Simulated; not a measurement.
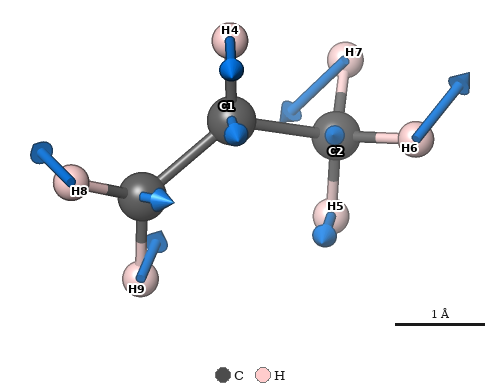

This is a relaxation of C3H6. The starting structure is drawn; blue arrows show the displacements, 30 times their true length. The two geometries are superimposed by the best rigid fit.

A ball-and-stick model, seen at a tilt.

It is one of the separated products of a reaction.

Computed with RKS PBE0-D4/def2-TZVP.

Input file:
```yaml
crystal:
  periodic: [false, false, false]
  atoms:
    - {symbol: C, position_ang: [0.409046, 0.669676, -0.275046]}
    - {symbol: C, position_ang: [-0.850696, 0.865886, -1.037801]}
    - {symbol: C, position_ang: [1.205735, -0.401533, -0.355010]}
    - {symbol: H, position_ang: [0.690976, 1.481694, 0.391668]}
    - {symbol: H, position_ang: [-1.089679, 0.004778, -1.664300]}
    - {symbol: H, position_ang: [-0.757981, 1.746257, -1.680973]}
    - {symbol: H, position_ang: [-1.680588, 1.060960, -0.353150]}
    - {symbol: H, position_ang: [2.146165, -0.451799, 0.185953]}
    - {symbol: H, position_ang: [0.986557, -1.229540, -1.023214]}
basis:
  gaussian: {orbitals: def2-TZVP}
hamiltonian: {xc: pbe0, dispersion: d4}
relax: {f_tol: 0.005, max_steps: 200}
```

### Atoms of which element are displaced furthest, and by how much?

Hydrogen: up to 0.043 Å, against 0.024 Å for carbon.

### Describe the change and its energy.

The atom that moves furthest after the best rigid fit is H7 (0.043 Å). Largest moves by element: H 0.043 Å, C 0.024 Å. Near-neighbour distances that change, for instance: C1–C3 1.337 → 1.325 Å. The energy falls by 0.013 eV in 3 accepted moves (5 points after the start). The largest force component goes from 0.66 to 0.0043 eV/Å. The line search rejected the trial steps at points 1, 3 of the run, counted from 0. The run took about 18 core-seconds on a shared host.
